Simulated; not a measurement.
# Run report: Si2NH5, geometry relaxation

System: Si2NH5.
Method: B3LYP/def2-SVP, RKS.

Figures and captions count atoms from 1; the log counts them from 0 in places.

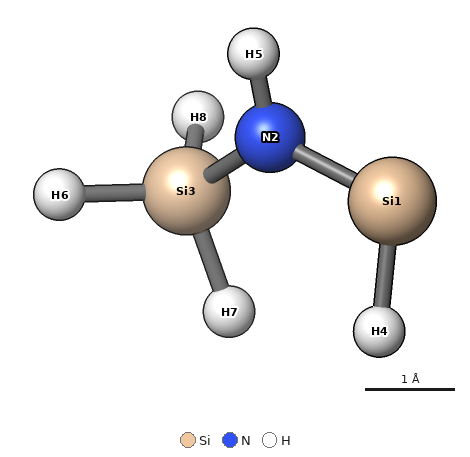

The starting structure (ball-and-stick view, seen at a tilt; atoms are numbered from 1 in the order of the input). Bond lengths as drawn: H–N 1.01 Å, H–Si 1.48 to 1.49 Å and N–Si 1.73 Å.

Summary:

```json
{"quantity": "outcome", "value": "converged"}
{"quantity": "total energy", "value": "−636.553225 hartree"}
{"quantity": "basis functions", "value": "75"}
{"quantity": "largest force", "value": "0.001 eV/Å"}
{"quantity": "SCF solution under orbital rotations", "value": "stable"}
{"quantity": "dipole moment", "value": "1.44 D"}
{"quantity": "hardware", "value": "1 thread of Arm Neoverse V1, 24 GiB of memory available, shared host"}
{"quantity": "wall time", "value": "33 s"}
{"quantity": "peak memory", "value": "0.14 GiB"}
```

Input file:
```yaml
basis:
  gaussian:
    orbitals: def2-SVP
crystal:
  periodic: [false, false, false]
  atoms:
    - symbol: Si
      position_ang: [-1.200900, 0.925300, -0.948400]
    - symbol: "N"
      position_ang: [0.196900, 0.625800, 0.025200]
    - symbol: Si
      position_ang: [0.611700, -0.820500, 0.880200]
    - symbol: H
      position_ang: [-1.616500, -0.372000, -1.554500]
    - symbol: H
      position_ang: [0.764100, 1.439300, 0.222200]
    - symbol: H
      position_ang: [1.982600, -1.276500, 0.525400]
    - symbol: H
      position_ang: [-0.378200, -1.853400, 0.488500]
    - symbol: H
      position_ang: [0.571600, -0.627700, 2.355400]
hamiltonian:
  xc: {name: B3LYP}
relax: {}
```

Run as:
```bash
dft run job.yaml --threads 1 --pin off --max-ram 3480MiB --events-out events.jsonl --progress --plain --runs-dir runs
```

What the program printed:
```
The last accepted step is kept in runs//last_step.txt (removed where the run ends without a failure and the disk answers)
Functional definition: B3LYP
  name "B3LYP"
  parameter a0 = 0.2
  parameter ax = 0.72
  parameter ac = 0.81
  exchange = (1 - a0 - ax)*slater_x + ax*b88_x + a0*exact_x
  correlation = (1 - ac)*vwn_rpa_c + ac*lyp_c
781 factors; integrals over basis functions are off by at most 5.2e-4 eV
mean field evaluation 1: about -17315.1119 eV, gradient 5.4e1 eV
mean field evaluation 2: about -17291.7990 eV, gradient 1.0e2 eV
mean field evaluation 4: about -17321.1413 eV, gradient 2.9e0 eV
mean field evaluation 8: about -17321.1747 eV, gradient 8.3e-2 eV
mean field evaluation 16: about -17321.1748 eV, gradient 5.0e-5 eV
mean field -17321.17475727 eV, -636.5414316159 hartree, gradient 5.0e-5 eV, S^2 0.000000; 0 other end points of the search recorded, 0 dependent functions left out
the calculation of the forces begins
reference -17321.17501191 eV, -636.5414409734 hartree; 20, 20 occupied and 55, 55 virtual orbitals, 781 factors
relax step   1: F+E_penalty+E_count = -17321.17475727 eV  Δ(F+E_penalty+E_count) = +0.000e0 eV  max|allowed force component| = 2.096e0 eV/Å  Δτ_max = 0.0000 Å  (24 SCF iters, accepted)
these checks for a lower state are left out or cut short: starts, cluster_reference, orbital_swaps, neighbouring_geometries, increment
781 factors; integrals over basis functions are off by at most 5.3e-4 eV
mean field -17321.44345362 eV, -636.5513060245 hartree, gradient 9.3e-6 eV, S^2 0.000000; 0 other end points of the search recorded, 0 dependent functions left out
[... from here on the field's lines of each further geometry are left out, up to the last ...]
relax step   2: F+E_penalty+E_count = -17321.44345362 eV  Δ(F+E_penalty+E_count) = -2.687e-1 eV  max|allowed force component| = 5.350e-1 eV/Å  Δτ_max = 0.1965 Å  (27 SCF iters, accepted)
relax step   3: F+E_penalty+E_count = -17321.47877795 eV  Δ(F+E_penalty+E_count) = -3.532e-2 eV  max|allowed force component| = 4.829e-1 eV/Å  Δτ_max = 0.1093 Å  (27 SCF iters, accepted)
relax step   4: F+E_penalty+E_count = -17321.47176799 eV  Δ(F+E_penalty+E_count) = +7.010e-3 eV  max|allowed force component| = 3.378e-1 eV/Å  Δτ_max = 0.0903 Å  (25 SCF iters, rejected (line search))
relax step   5: F+E_penalty+E_count = -17321.49316805 eV  Δ(F+E_penalty+E_count) = -1.439e-2 eV  max|allowed force component| = 9.334e-2 eV/Å  Δτ_max = 0.0443 Å  (23 SCF iters, accepted)
relax step   6: F+E_penalty+E_count = -17321.49507960 eV  Δ(F+E_penalty+E_count) = -1.912e-3 eV  max|allowed force component| = 1.076e-2 eV/Å  Δτ_max = 0.0320 Å  (23 SCF iters, accepted)
relax step   7: F+E_penalty+E_count = -17321.49515764 eV  Δ(F+E_penalty+E_count) = -7.804e-5 eV  max|allowed force component| = 4.401e-3 eV/Å  Δτ_max = 0.0113 Å  (21 SCF iters, accepted)
relax step   8: F+E_penalty+E_count = -17321.49522867 eV  Δ(F+E_penalty+E_count) = -7.103e-5 eV  max|allowed force component| = 1.684e-2 eV/Å  Δτ_max = 0.0199 Å  (23 SCF iters, accepted)
relax step   9: F+E_penalty+E_count = -17321.49530485 eV  Δ(F+E_penalty+E_count) = -7.618e-5 eV  max|allowed force component| = 3.534e-2 eV/Å  Δτ_max = 0.0311 Å  (22 SCF iters, accepted)
relax step  10: F+E_penalty+E_count = -17321.49534601 eV  Δ(F+E_penalty+E_count) = -4.116e-5 eV  max|allowed force component| = 3.724e-2 eV/Å  Δτ_max = 0.0208 Å  (23 SCF iters, accepted)
relax step  11: F+E_penalty+E_count = -17321.49538937 eV  Δ(F+E_penalty+E_count) = -4.336e-5 eV  max|allowed force component| = 2.076e-2 eV/Å  Δτ_max = 0.0147 Å  (22 SCF iters, accepted)
relax step  12: F+E_penalty+E_count = -17321.49541470 eV  Δ(F+E_penalty+E_count) = -2.534e-5 eV  max|allowed force component| = 1.268e-2 eV/Å  Δτ_max = 0.0014 Å  (18 SCF iters, accepted)
the calculation of the forces begins
reference -17321.49568289 eV, -636.5532254148 hartree; 20, 20 occupied and 55, 55 virtual orbitals, 781 factors
relax step  13: F+E_penalty+E_count = -17321.49542727 eV  Δ(F+E_penalty+E_count) = -1.256e-5 eV  max|allowed force component| = 6.600e-4 eV/Å  Δτ_max = 0.0021 Å  (18 SCF iters, accepted)
781 factors; integrals over basis functions are off by at most 5.4e-4 eV
mean field evaluation 96: about -17321.4954 eV, gradient 7.7e-4 eV
```

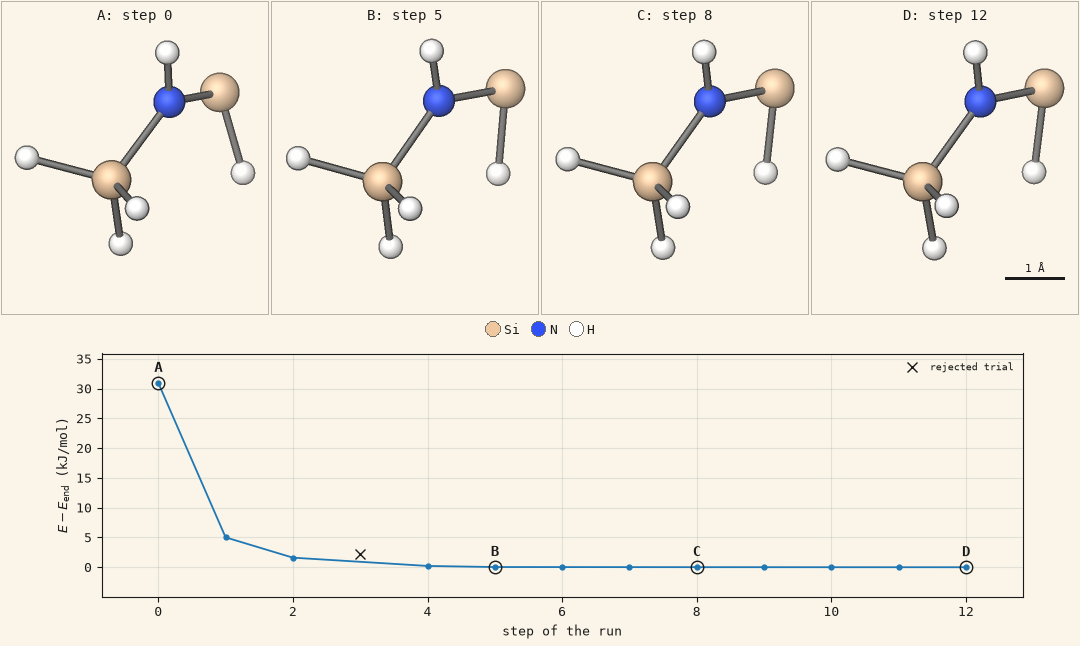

Frames of the relaxation (ball-and-stick view, seen at a tilt) above the curves, on which the letters mark them (the first geometry is step 0 here and step 1 in the log).

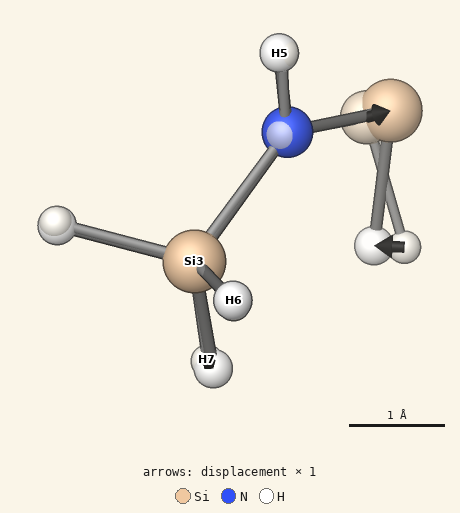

Start (faint) and end (solid) with the displacements as black arrows, at true length (ball-and-stick view, seen at a tilt). The two geometries are laid on each other by the best rigid fit. Over 12 geometry steps the energy falls by 30.9 kJ/mol. The largest force component goes from 2.1 to 0.00066 eV/Å. The line search rejected the trial step at point 3 (counted from 0) and went back. The atom that moves furthest after the best rigid fit is H4 (0.32 Å). Largest moves by element: H 0.32 Å, Si 0.28 Å, N 0.05 Å. Among the contacts that change: Si1–H4 1.491 → 1.538 Å, N2–Si3 1.731 → 1.769 Å, Si1–N2 1.730 → 1.744 Å, N2–H5 1.011 → 1.022 Å. Among the angles that change: N2–Si1–H4 107.7° → 95.2°, Si1–N2–Si3 128.1° → 133.5°, Si3–N2–H5 116.2° → 113.5°. (Atoms are counted from 1 in the order of the input.)

```
mean field -17321.49542727 eV, -636.5532160207 hartree, gradient 3.1e-5 eV, S^2 0.000000; 1 other end points of the search recorded, 0 dependent functions left out
the calculation of the forces begins
reference -17321.49568289 eV, -636.5532254148 hartree; 20, 20 occupied and 55, 55 virtual orbitals, 781 factors
Total energy: -17321.49568289 eV, -636.5532254148 hartree
Atom 0 at    -1.075748     1.025341    -1.171102 Å, force     0.000285     0.000251     0.000186 eV/Å
Atom 1 at     0.150891     0.636700     0.005657 Å, force    -0.000385     0.000411    -0.000536 eV/Å
Atom 2 at     0.599531    -0.849743     0.852449 Å, force     0.000305     0.000660     0.000199 eV/Å
Atom 3 at    -1.663419    -0.394747    -1.234971 Å, force    -0.000276    -0.000221     0.000095 eV/Å
Atom 4 at     0.732389     1.439158     0.255804 Å, force     0.000006    -0.000306    -0.000129 eV/Å
Atom 5 at     2.008825    -1.232382     0.536636 Å, force     0.000089    -0.000231     0.000226 eV/Å
Atom 6 at    -0.328512    -1.924408     0.418040 Å, force     0.000077    -0.000166    -0.000112 eV/Å
Atom 7 at     0.507342    -0.659619     2.331487 Å, force    -0.000102    -0.000399     0.000072 eV/Å
Dipole moment:     0.226509    -0.001284     0.195407 e Å
```

Trajectory as extended XYZ (Å, eV, eV/Å), 13 frames, from step=1 to step=13:
```
8
Properties=species:S:1:pos:R:3:forces:R:3 step=1 energy=-17321.17476
Si   -1.2009    0.9253   -0.9484   -0.3245   2.0963  -0.5531
N     0.1969    0.6258    0.0252   -0.3013  -0.5507  -0.3817
Si    0.6117   -0.8205    0.8802    0.4799  -0.8026   0.2291
H    -1.6165   -0.3720   -1.5545    0.1597  -1.1041   0.3472
H     0.7641    1.4393    0.2222   -0.0731   0.4567   0.2301
H     1.9826   -1.2765    0.5254    0.1336  -0.0905   0.0250
H    -0.3782   -1.8534    0.4885   -0.0485  -0.0567   0.0092
H     0.5716   -0.6277    2.3554   -0.0258   0.0515   0.0943
8
Properties=species:S:1:pos:R:3:forces:R:3 step=2 energy=-17321.44345
Si   -1.1648    1.0307   -1.0418    0.0065  -0.1920  -0.3433
N     0.1906    0.6255   -0.0223   -0.1539   0.5350   0.0018
Si    0.6062   -0.8410    0.8355    0.1884  -0.4041   0.2567
H    -1.5531   -0.4406   -1.3816    0.0026   0.2571   0.2048
H     0.6981    1.4598    0.2932   -0.0791  -0.1750  -0.0048
H     1.9895   -1.3060    0.5198    0.0005  -0.0187  -0.0581
H    -0.3966   -1.8756    0.4784    0.0419  -0.0412  -0.0472
H     0.5613   -0.6125    2.3128   -0.0068   0.0390  -0.0101
8
Properties=species:S:1:pos:R:3:forces:R:3 step=3 energy=-17321.47878
Si   -1.1092    1.0409   -1.1353    0.1410  -0.4829   0.0637
N     0.1575    0.6404    0.0104   -0.1816   0.3860  -0.1856
Si    0.6045   -0.8489    0.8374    0.0120  -0.1015   0.1920
H    -1.5663   -0.4433   -1.3218    0.0231   0.3588   0.0319
H     0.6749    1.4694    0.3211   -0.0290  -0.1583  -0.0067
H     1.9832   -1.3102    0.4905   -0.0145   0.0363  -0.0464
H    -0.3877   -1.8933    0.4768    0.0244  -0.0093  -0.0289
H     0.5744   -0.6148    2.3150    0.0245  -0.0291  -0.0199
8
Properties=species:S:1:pos:R:3:forces:R:3 step=4 energy=-17321.47177 accepted=F
Si   -1.0437    1.0295   -1.1857   -0.1548   0.0576  -0.1664
N     0.1154    0.6163    0.0327    0.1266  -0.1054   0.1682
Si    0.5822   -0.8769    0.8645    0.1153   0.3378  -0.1059
H    -1.6094   -0.3945   -1.3337    0.0001  -0.0127   0.0133
H     0.6826    1.4061    0.3451   -0.0214   0.0977  -0.0362
H     1.9813   -1.2252    0.4598   -0.0891  -0.1703   0.0431
H    -0.3927   -1.9353    0.4779    0.1123   0.0173   0.1362
H     0.6156   -0.5797    2.3334   -0.0890  -0.2220  -0.0525
8
Properties=species:S:1:pos:R:3:forces:R:3 step=5 energy=-17321.49317
Si   -1.0805    1.0283   -1.1666    0.0286  -0.0933  -0.0121
N     0.1395    0.6418    0.0197   -0.0280   0.0314  -0.0002
Si    0.6010   -0.8493    0.8509   -0.0210  -0.0172   0.0198
H    -1.5873   -0.4216   -1.3209    0.0081   0.0749   0.0199
H     0.6732    1.4587    0.3240    0.0001  -0.0076  -0.0093
H     1.9790   -1.2906    0.4753   -0.0104   0.0280  -0.0056
H    -0.3788   -1.9035    0.4830    0.0091   0.0031   0.0002
H     0.5853   -0.6233    2.3286    0.0135  -0.0192  -0.0126
8
Properties=species:S:1:pos:R:3:forces:R:3 step=6 energy=-17321.49508
Si   -1.0593    1.0198   -1.1891    0.0004  -0.0012   0.0020
N     0.1301    0.6448    0.0297    0.0006  -0.0085  -0.0058
Si    0.5956   -0.8485    0.8556   -0.0108   0.0050   0.0067
H    -1.5996   -0.4163   -1.3043    0.0028   0.0038   0.0027
H     0.6783    1.4579    0.3177   -0.0001  -0.0004  -0.0014
H     1.9754   -1.2710    0.4700    0.0093   0.0033  -0.0029
H    -0.3761   -1.9067    0.4793   -0.0006   0.0033   0.0022
H     0.5870   -0.6398    2.3351   -0.0015  -0.0053  -0.0034
8
Properties=species:S:1:pos:R:3:forces:R:3 step=7 energy=-17321.49516
Si   -1.0615    1.0210   -1.1867   -0.0034  -0.0034  -0.0041
N     0.1325    0.6431    0.0262    0.0021   0.0033   0.0040
Si    0.5955   -0.8485    0.8559    0.0040  -0.0044  -0.0038
H    -1.6066   -0.4133   -1.2965   -0.0029   0.0013   0.0006
H     0.6851    1.4550    0.3091    0.0026   0.0012   0.0017
H     1.9797   -1.2645    0.4774    0.0015   0.0005   0.0017
H    -0.3710   -1.9088    0.4729   -0.0011   0.0007   0.0002
H     0.5776   -0.6437    2.3356   -0.0027   0.0009  -0.0003
8
Properties=species:S:1:pos:R:3:forces:R:3 step=8 energy=-17321.49523
Si   -1.0640    1.0219   -1.1837   -0.0059  -0.0003  -0.0056
N     0.1368    0.6409    0.0214   -0.0002   0.0168   0.0045
Si    0.5967   -0.8488    0.8555    0.0134  -0.0130  -0.0032
H    -1.6211   -0.4084   -1.2838   -0.0007  -0.0013   0.0016
H     0.6956    1.4513    0.2967    0.0025  -0.0038   0.0006
H     1.9878   -1.2558    0.4905   -0.0101  -0.0011   0.0047
H    -0.3622   -1.9119    0.4618    0.0017  -0.0027  -0.0043
H     0.5617   -0.6489    2.3355   -0.0007   0.0055   0.0017
8
Properties=species:S:1:pos:R:3:forces:R:3 step=9 energy=-17321.49531
Si   -1.0692    1.0239   -1.1782   -0.0045  -0.0065  -0.0027
N     0.1428    0.6381    0.0144    0.0073   0.0353   0.0006
Si    0.5979   -0.8492    0.8549    0.0244  -0.0211  -0.0038
H    -1.6421   -0.4012   -1.2620   -0.0014   0.0008   0.0014
H     0.7132    1.4453    0.2760   -0.0052  -0.0152   0.0015
H     1.9992   -1.2435    0.5120   -0.0247   0.0021   0.0084
H    -0.3469   -1.9178    0.4416    0.0048  -0.0004  -0.0015
H     0.5364   -0.6553    2.3352   -0.0006   0.0050  -0.0039
8
Properties=species:S:1:pos:R:3:forces:R:3 step=10 energy=-17321.49535
Si   -1.0718    1.0249   -1.1757   -0.0036  -0.0115   0.0046
N     0.1478    0.6366    0.0087    0.0031   0.0372   0.0052
Si    0.5991   -0.8497    0.8535    0.0201  -0.0176   0.0008
H    -1.6554   -0.3969   -1.2465    0.0027   0.0039  -0.0032
H     0.7222    1.4425    0.2661   -0.0040  -0.0219  -0.0058
H     2.0057   -1.2379    0.5257   -0.0252   0.0038   0.0067
H    -0.3369   -1.9219    0.4286    0.0073   0.0044   0.0013
H     0.5207   -0.6574    2.3336   -0.0006   0.0017  -0.0097
8
Properties=species:S:1:pos:R:3:forces:R:3 step=11 energy=-17321.49539
Si   -1.0757    1.0259   -1.1714    0.0026  -0.0111   0.0057
N     0.1500    0.6367    0.0067    0.0089   0.0208  -0.0080
Si    0.5997   -0.8499    0.8527    0.0053  -0.0082   0.0093
H    -1.6639   -0.3947   -1.2370    0.0038   0.0082   0.0024
H     0.7322    1.4397    0.2557   -0.0134  -0.0200  -0.0015
H     2.0097   -1.2330    0.5362   -0.0161   0.0049   0.0024
H    -0.3291   -1.9250    0.4186    0.0082   0.0092   0.0038
H     0.5085   -0.6593    2.3325    0.0007  -0.0036  -0.0142
8
Properties=species:S:1:pos:R:3:forces:R:3 step=12 energy=-17321.49542
Si   -1.0757    1.0256   -1.1714    0.0023  -0.0075   0.0039
N     0.1504    0.6368    0.0062    0.0038   0.0127  -0.0028
Si    0.5996   -0.8497    0.8526    0.0011  -0.0047   0.0048
H    -1.6626   -0.3952   -1.2369    0.0020   0.0054   0.0009
H     0.7314    1.4399    0.2568   -0.0075  -0.0125  -0.0020
H     2.0087   -1.2336    0.5354   -0.0067   0.0028   0.0016
H    -0.3295   -1.9245    0.4191    0.0045   0.0060   0.0024
H     0.5090   -0.6590    2.3321    0.0005  -0.0021  -0.0088
8
Properties=species:S:1:pos:R:3:forces:R:3 step=13 energy=-17321.49543
Si   -1.0757    1.0253   -1.1711    0.0003   0.0003   0.0002
N     0.1509    0.6367    0.0057   -0.0004   0.0004  -0.0005
Si    0.5995   -0.8497    0.8524    0.0003   0.0007   0.0002
H    -1.6634   -0.3947   -1.2350   -0.0003  -0.0002   0.0001
H     0.7324    1.4392    0.2558    0.0000  -0.0003  -0.0001
H     2.0088   -1.2324    0.5366    0.0001  -0.0002   0.0002
H    -0.3285   -1.9244    0.4180    0.0001  -0.0002  -0.0001
H     0.5073   -0.6596    2.3315   -0.0001  -0.0004   0.0001
```

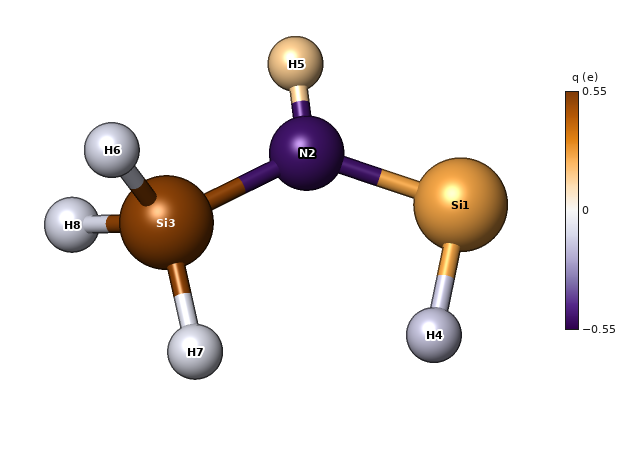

Mulliken charges, as the colour of each atom (ball-and-stick view, seen at a tilt; atoms are numbered from 1 in the order of the input). By element: Si +0.26 to +0.52, N −0.49 and H −0.15 to +0.16 e.
